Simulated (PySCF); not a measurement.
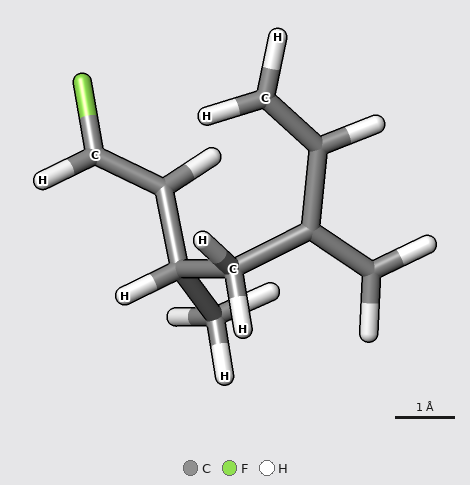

**Figure 1.** The input geometry (stick view, seen at a tilt). Bond lengths as drawn: C–C 1.32 to 1.55 Å, C–F 1.35 Å and C–H 1.08 to 1.10 Å.

# C9H13F: NMR shielding calculation

- system: C9H13F
- method: GIAO PBE0/6-31G* NMR shielding, non-relativistic, gas phase (PySCF 2.14.0)

The geometry comes from this level: GFN2-xTB. Figures and captions count atoms from 1; the log counts them from 0 in places.

### The input
```
{"job": {"xc": "PBE0", "basis": "6-31G*", "kind": "nmr", "pop": false}, "charge": 0, "multiplicity": 1}
C     -1.640397     1.858022     0.587656
C     -1.815978     0.570409     0.861268
C     -1.368729    -0.567627     0.068019
C     -1.704847    -1.801851     0.447448
C     -0.544271    -0.345741    -1.170723
C      0.978438    -0.289747    -0.905355
C      1.499001    -1.627818    -0.380186
C      1.327517     0.795176     0.063363
C      2.000148     1.877846    -0.270940
F      2.305605     2.833504     0.628194
H     -2.022493     2.622562     1.242338
H     -1.111019     2.208781    -0.281430
H     -2.362676     0.298392     1.756457
H     -2.285443    -1.983587     1.336582
H     -1.419857    -2.671923    -0.119044
H     -0.847301     0.582106    -1.656492
H     -0.726528    -1.164886    -1.869260
H      1.465116    -0.075328    -1.863496
H      1.020073    -1.877530     0.563386
H      1.295115    -2.421688    -1.094946
H      2.573566    -1.575316    -0.220319
H      1.009700     0.659221     1.086251
H      2.370508     2.124008    -1.256029
```

The first line tells a small driver script what to run in PySCF; the rest is the geometry in Å.

Run as:
```bash
OMP_NUM_THREADS=1 python <driver script> task.json out
```

### The program's output
```
coarse grid: 18920 points
cycle   1  E = -450.0014225162  dE =  1.241e+00  |g| = 6.154e-01  |ddm| = 4.322e+00
cycle   2  E = -449.9732832247  dE =  2.814e-02  |g| = 7.354e-01  |ddm| = 1.211e+00
cycle   3  E = -450.0859965428  dE = -1.127e-01  |g| = 1.181e-01  |ddm| = 7.179e-01
cycle   4  E = -450.0891627536  dE = -3.166e-03  |g| = 3.763e-02  |ddm| = 1.312e-01
cycle   5  E = -450.0894447678  dE = -2.820e-04  |g| = 1.691e-02  |ddm| = 4.463e-02
cycle   6  E = -450.0895085325  dE = -6.376e-05  |g| = 2.973e-03  |ddm| = 1.893e-02
cycle   7  E = -450.0895104671  dE = -1.935e-06  |g| = 8.393e-04  |ddm| = 3.804e-03
final grid: 182312 points
cycle   8  E = -450.0175512268  dE = -6.520e-05  |g| = 1.023e-02  |ddm| = 4.001e-02
cycle   9  E = -450.0175441529  dE =  7.074e-06  |g| = 1.190e-02  |ddm| = 2.305e-02
cycle  10  E = -450.0175783295  dE = -3.418e-05  |g| = 2.496e-03  |ddm| = 1.359e-02
cycle  11  E = -450.0175797531  dE = -1.424e-06  |g| = 3.595e-04  |ddm| = 2.502e-03
cycle  12  E = -450.0175797804  dE = -2.732e-08  |g| = 1.628e-04  |ddm| = 4.333e-04
cycle  13  E = -450.0175797860  dE = -5.578e-09  |g| = 2.968e-05  |ddm| = 1.585e-04
cycle  14  E = -450.0175797862  dE = -1.688e-10  |g| = 1.167e-05  |ddm| = 4.292e-05
```

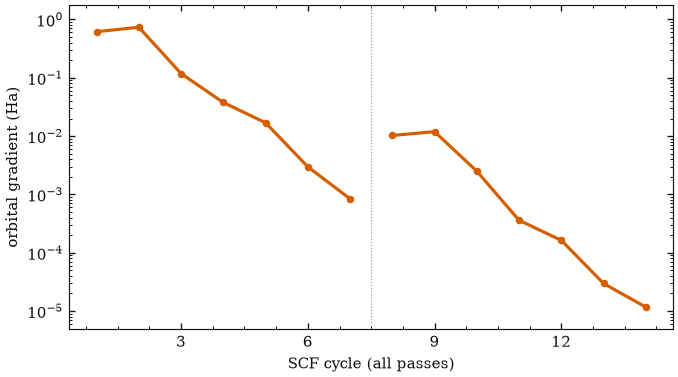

**Figure 2.** Convergence of the self-consistent field: orbital gradient against the SCF cycle. The dotted line marks the change from a coarse to the final integration grid. The first 7 cycles use a coarse grid, the final grid takes over at cycle 8, and the field converges after 14 cycles in all.

```
converged SCF energy = -450.0175797862

GIAO shielding tensors (ppm)
atom      isotropic    diamagn.    paramagn.     s11        s22        s33       span
  0 C       81.478     259.995    -178.518    -14.095     78.584    179.944    194.040
  1 C       63.485     253.082    -189.597    -34.426     70.445    154.436    188.862
  2 C       61.012     248.531    -187.518    -40.433     50.764    172.706    213.139
  3 C       77.915     261.254    -183.340     -9.150     88.393    154.502    163.652
  4 C      157.916     250.463     -92.547    146.915    155.945    170.889     23.974
  5 C      164.647     241.807     -77.160    157.374    166.802    169.765     12.391
  6 C      175.885     249.837     -73.951    159.449    174.464    193.744     34.295
  7 C       82.298     259.541    -177.243    -11.210     95.835    162.269    173.479
  8 C       54.796     252.290    -197.494    -22.628     91.554     95.462    118.091
  9 F      313.321     469.315    -155.994    233.463    310.525    395.975    162.512
 10 H       26.975      29.424      -2.448     24.784     26.881     29.261      4.478
 11 H       26.879      34.852      -7.973     23.302     26.921     30.414      7.112
 12 H       25.891      29.870      -3.978     23.750     25.096     28.828      5.078
 13 H       27.166      31.329      -4.163     24.674     26.172     30.652      5.978
 14 H       27.317      33.020      -5.703     24.081     25.777     32.093      8.011
 15 H       29.523      33.491      -3.967     26.855     28.333     33.382      6.527
 16 H       30.082      32.873      -2.791     26.347     28.577     35.323      8.976
 17 H       29.959      32.333      -2.374     27.132     28.178     34.567      7.435
 18 H       30.881      32.185      -1.303     26.924     31.294     34.427      7.503
 19 H       31.525      31.718      -0.193     27.680     28.818     38.079     10.399
 20 H       31.427      30.571       0.856     26.910     29.638     37.734     10.824
 21 H       27.015      34.443      -7.428     23.460     27.140     30.445      6.986
 22 H       25.787      30.223      -4.436     22.821     25.057     29.483      6.663
```

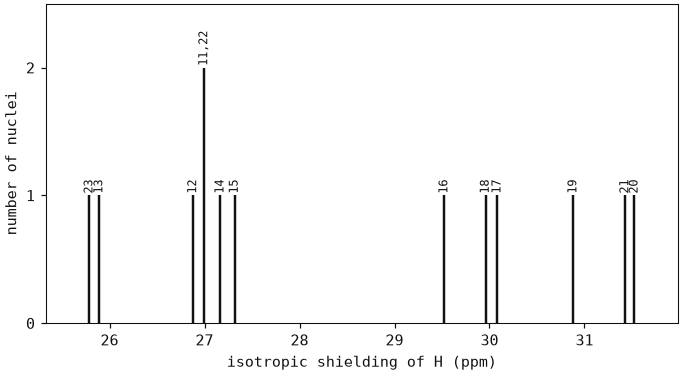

**Figure 3.** Isotropic shieldings of the hydrogen nuclei in this fixed geometry, labelled by atom number; shielding grows to the right, so chemical shift grows to the left. The least shielded is H23 (25.8 ppm), the most shielded H20 (31.5 ppm).

### Summary

```json
{"quantity": "outcome", "value": "converged"}
{"quantity": "total energy", "value": "−450.017580 hartree"}
{"quantity": "HOMO", "value": "−6.30 eV"}
{"quantity": "LUMO", "value": "−0.46 eV"}
{"quantity": "dipole moment", "value": "1.47 D"}
{"quantity": "isotropic shielding, C", "value": "54.8 to 175.9 ppm"}
{"quantity": "isotropic shielding, F", "value": "313.3 ppm"}
{"quantity": "isotropic shielding, H", "value": "25.8 to 31.5 ppm"}
{"quantity": "hardware", "value": "1 CPU thread, shared host"}
{"quantity": "wall time", "value": "22 s"}
{"quantity": "peak memory", "value": "0.86 GiB"}
```

Hardware used: one thread of AMD EPYC 9R14. The machine was shared with other jobs.
